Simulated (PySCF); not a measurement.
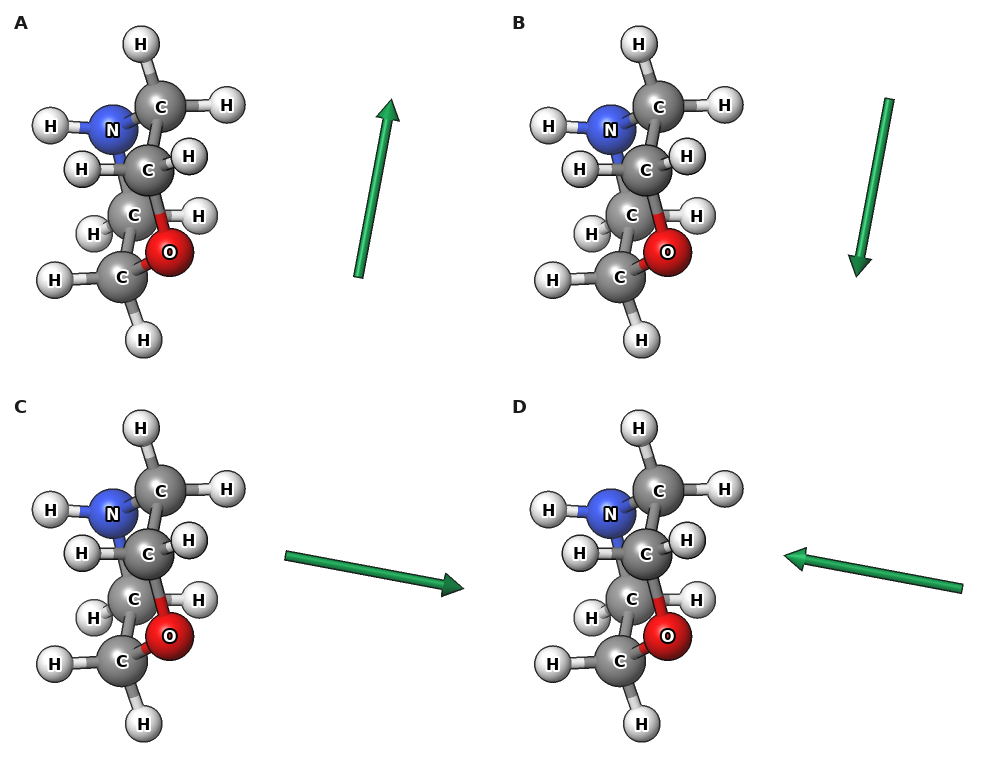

The same molecule four times, each with an arrow. The geometry was computed by an optimisation with GFN2-xTB. No frequency run is at hand to confirm it as a minimum. Method: B3LYP/pcJ-1, gas phase (PySCF 2.14.0).

**Which arrow points along the dipole moment, from the negative to the positive end?**

D. The dipole moment is 1.18 D.

The B3LYP/pcJ-1 indirect spin-spin coupling run behind this (15 atoms in its input) took 40 s of wall time on one thread (processor not recorded).
